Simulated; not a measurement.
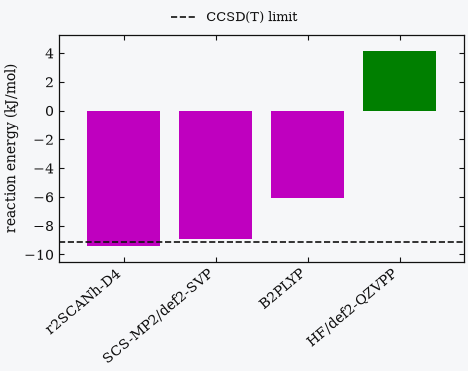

Electronic reaction energy of CH₆BN (CBN) + PH₃S (PS) → BPNH₅S (NBPS) + CH₄ (C) (SMILES in brackets) at several levels (functionals in def2-TZVPP unless a basis is named), isolated molecules at PBE0-D4 triple-zeta geometries, minima by their frequencies, no zero-point or thermal terms. The line is frozen-core CCSD(T) at the basis limit (MP2 extrapolated from triple and quadruple zeta, plus CCSD(T) less MP2 in a smaller set). B2PLYP holds a correlation term that converges slowly with the basis, so part of the distance to the limit is basis error. No dispersion term is added to B2PLYP. The distance of SCS-MP2/def2-SVP to the limit includes basis error.

Q: What do zero-point energy and temperature add?

A: Zero-point change 2.5 kJ/mol; at 298.15 K and 1 bar the CCSD(T) limit plus thermal terms gives an enthalpy of reaction of −4.0 and a free energy of −1.8 kJ/mol (harmonic PBE0-D4 modes, ideal gas).

Q: Which level comes closest to the line (CCSD(T) limit), and which misses most?

A: Closest SCS-MP2/def2-SVP (−8.9 kJ/mol), against −9.1 kJ/mol; farthest HF/def2-QZVPP (4.1 kJ/mol).

Caveats: one conformer of each flexible molecule.
